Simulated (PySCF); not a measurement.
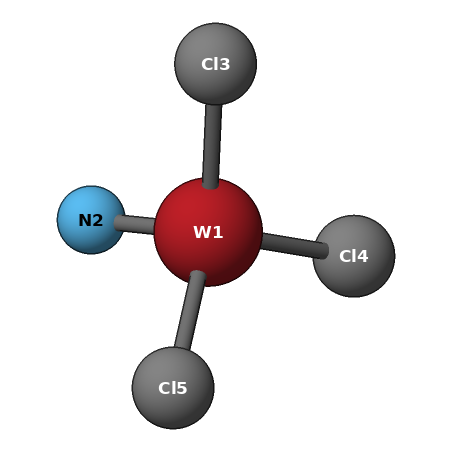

The questions are on Mulliken charges. The species is neutral and a spin singlet. The computed structure is the end point of a PBE/def2-SVP with core potentials optimisation. Level of theory: RKS-based PBE, W def2-SVP with ECP60, N def2-SVP, Cl def2-SVP; scalar-relativistic core potentials; density fitting (PySCF 2.14.0).

List the Mulliken charges.

| atom | value (e) |
| --- | --- |
| W1 | 0.63 |
| N2 | −0.18 |
| Cl3 | −0.15 |
| Cl4 | −0.15 |
| Cl5 | −0.15 |

Mulliken values depend strongly on the basis set and can even reverse the polarity of a bond. The search tried a few shapes and spins; others may lie lower.

Time and hardware: the PySCF run behind this (5 atoms in its input) took 22 s on 4 threads (processor not recorded).
